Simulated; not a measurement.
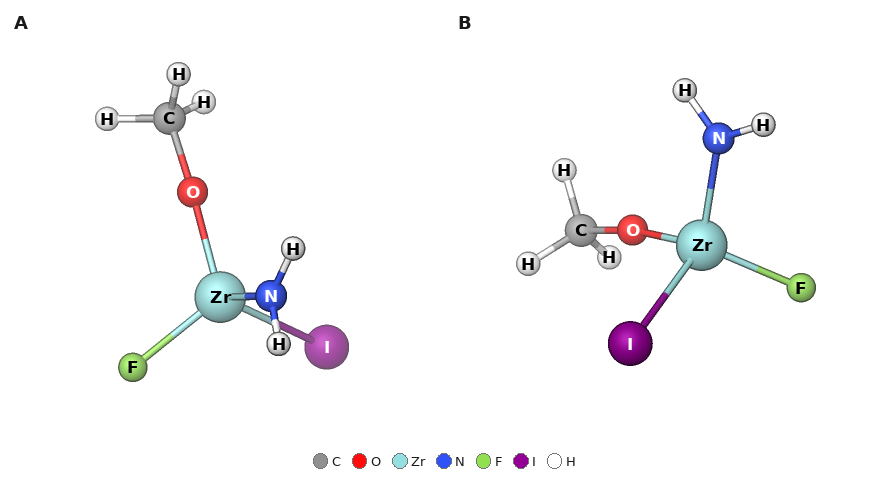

Depth is shown by fading: the farther an atom, the more it takes the colour of the background. Charge 0, singlet. Computed geometry: PBE0-D4/def2-TZVP optimisation.

Are A and B the same structure? If not, how do they differ?

Answer. No. They are enantiomers, mirror images that no rotation superimposes: A is C[O][Zr@@]([NH2])([F])[I] (), B is C[O][Zr@]([NH2])([F])[I] (). Their energies are equal.

Timing: the PBE0-D4/def2-TZVP relaxation behind this (11 atoms in its input) took 1.8 min (wall time) on one NVIDIA H100 GPU, with 2 threads (processor not recorded). The GPU was shared, and the program was a development build.
